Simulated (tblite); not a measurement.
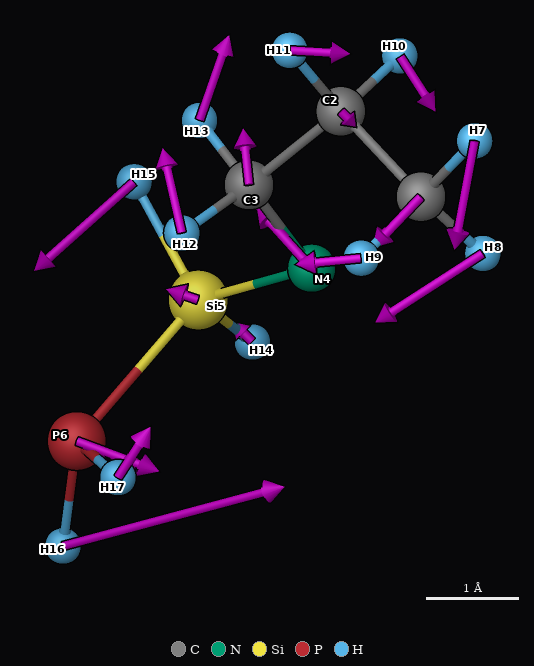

This is a relaxation of C₃H₁₁NPSi (multiplicity 2). The starting structure is drawn; purple arrows show the displacements, at their true length. The two geometries are superimposed by the best rigid fit.

Style: ball-and-stick. Shown from a free direction.

All numbers below come from GFN2-xTB geometry optimisation, gas phase (tblite 0.8.0). 

Q: Atoms of which element are displaced furthest, and by how much?

A: Hydrogen: up to 2.81 Å, against 1.02 Å for phosphorus.

Q: What did the optimiser do to the structure, and how much energy did it gain?

A: Over 238 geometry steps the energy falls by 37.0 kcal/mol. The largest move after the best rigid fit is that of an H atom, 2.81 Å. Largest moves by element: H 2.81 Å, P 1.02 Å, N 1.00 Å, C 0.82 Å, Si 0.40 Å. Near-neighbour distances that change, for instance: N–Si 1.805 → 1.649 Å, P–Si 2.216 → 2.327 Å, H–P 1.448 → 1.383 Å, C–H 1.132 → 1.088 Å. Among the angles between lasting bonds that change: C–N–Si 103.1° → 137.1°, N–Si–H 103.9° → 128.4°, H–P–H 110.7° → 92.6°. Among other motions, groups turn about C–N by about 50°. The run took 2.7 s on 1 thread of Arm Neoverse N1, on a shared host.
